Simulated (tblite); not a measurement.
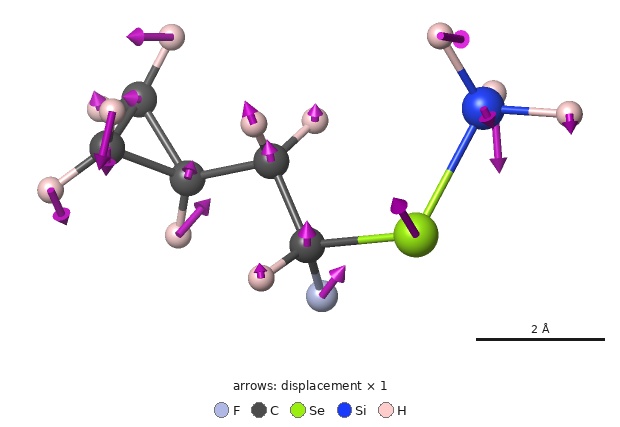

A relaxation of C$_{5}$H$_{11}$FSeSi. The starting structure is drawn; purple arrows show the displacements, at their true length. The two geometries are superimposed by the best rigid fit.

Style: ball-and-stick. Shown at a tilt.

Level of theory: tblite, GFN2-xTB geometry optimisation, gas phase. 

**What did the optimiser do to the structure, and how much energy did it gain?**

Over 162 geometry steps the energy falls by 53.9 kJ/mol. The atom that moves furthest after the best rigid fit is an H atom (1.26 Å). By element the largest moves are H 1.26 Å, Se 0.98 Å, F 0.68 Å, C 0.49 Å, Si 0.41 Å. Near-neighbour distances that change, for instance: C–Se 1.937 → 1.987 Å, C–H 1.122 → 1.079 Å, C–C 1.539 → 1.499 Å, C–C 1.492 → 1.518 Å. Among the angles between lasting bonds that change: C–Se–Si 113.4° → 98.9°, C–C–H 121.9° → 113.3°, H–Si–H 107.0° → 113.5°. Groups turn about C–Se by about 45°, C–C by about 30°.

Time and hardware: the GFN2-xTB geometry optimisation behind this (19 atoms in its input) needed 2.3 s of wall time on one thread of Arm Neoverse N1, with a peak memory of 0.18 GiB. The host was shared with other jobs.
